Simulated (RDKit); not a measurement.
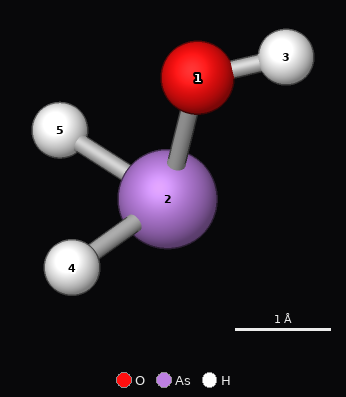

*The input geometry (ball-and-stick view, seen at a tilt; atoms are numbered from 1 in the order of the input).*

Bond lengths as drawn: As–H 1.50 Å, As–O 1.79 Å and H–O 0.96 Å.

# Geometry relaxation of AsH3O

System: AsH3O, SMILES O[AsH2].
Method: UFF (RDKit 2026.09.1).

The geometry comes from this level: GFN2-xTB.

The program's output
```
perceived SMILES: O[AsH2]
start   E = 4.13490 kcal/mol
   20   E = 0.02705 kcal/mol
   40   E = -0.04333 kcal/mol
   60   E = -0.04333 kcal/mol
converged
O      0.10124    -0.86057     0.73150
As    -0.12983     0.08800    -0.82644
H      1.04799    -1.14996     0.70817
H     -1.55754     0.55804    -0.39534
H      0.53812     1.36448    -0.21788
energy gained 4.1782 kcal/mol
```

Trajectory as extended XYZ (Å, eV, eV/Å), 3 frames, from step=20 to step=60
```
5
Properties=species:S:1:pos:R:3 step=20 energy=0.00117
O     0.1704   -0.7666    0.7922
As   -0.0545    0.1212   -0.8029
H     1.0208   -1.2709    0.6770
H    -1.5569    0.4348   -0.4824
H     0.4201    1.4815   -0.1839
5
Properties=species:S:1:pos:R:3 step=40 energy=-0.00188
O     0.1013   -0.8606    0.7315
As   -0.1298    0.0880   -0.8265
H     1.0480   -1.1500    0.7082
H    -1.5575    0.5581   -0.3953
H     0.5381    1.3645   -0.2179
5
Properties=species:S:1:pos:R:3 step=60 energy=-0.00188
O     0.1012   -0.8606    0.7315
As   -0.1298    0.0880   -0.8264
H     1.0480   -1.1500    0.7082
H    -1.5575    0.5580   -0.3953
H     0.5381    1.3645   -0.2179
```

This output came from the following input.

Input file (run.py)
```python
import json
import numpy as np
from rdkit import Chem
from rdkit.Chem import AllChem
from rdkit.Chem import rdDetermineBonds

m = Chem.MolFromXYZFile("mol.xyz")
rdDetermineBonds.DetermineBonds(m, charge=0)
print("perceived SMILES:", Chem.MolToSmiles(Chem.RemoveHs(m)))
symbols = [a.GetSymbol() for a in m.GetAtoms()]
start = m.GetConformer().GetPositions().copy()

ff = AllChem.UFFGetMoleculeForceField(m)
e0 = ff.CalcEnergy()
print(f"start   E = {e0:.5f} kcal/mol")
path, flag, n = [], 1, 0
while flag and n < 2000:
    flag = ff.Minimize(maxIts=20, forceTol=0.0001)
    n += 20
    path.append((n, ff.CalcEnergy(), m.GetConformer().GetPositions().tolist()))
    print(f"{n:5d}   E = {path[-1][1]:.5f} kcal/mol")
print("converged" if flag == 0 else "iteration limit reached")
final = m.GetConformer().GetPositions()
for a, p in zip(symbols, final):
    print(f"{a:<2} {p[0]:11.5f} {p[1]:11.5f} {p[2]:11.5f}")
print(f"energy gained {e0 - path[-1][1]:.4f} kcal/mol")
json.dump(dict(symbols=symbols, start=start.tolist(), start_energy=e0, energy=path[-1][1], final=final.tolist(), path=path, success=flag == 0), open("results.json", "w"))
```

File mol.xyz
```
5

O      0.305880    -0.686380     0.781830
As     0.015330     0.189590    -0.750830
H      0.939370    -1.393690     0.659090
H     -1.461500     0.329930    -0.527780
H      0.200910     1.560550    -0.162310
```

Command:
```bash
python run.py
```

Results in brief

| quantity | value |
| --- | --- |
| outcome | converged |
| total energy | −0.000069 hartree |
| hardware | 1 thread of Intel Xeon @ 2.50GHz (Skylake/Cascade Lake), 16 GiB of memory available, shared host |
| peak memory | 0.074 GiB |

Cost: the RDKit run behind this (5 atoms in its input) took 0.2 s of wall time on one thread of Intel Xeon Platinum 8259CL (Skylake/Cascade Lake). The machine was shared with other jobs, which can slow a run.
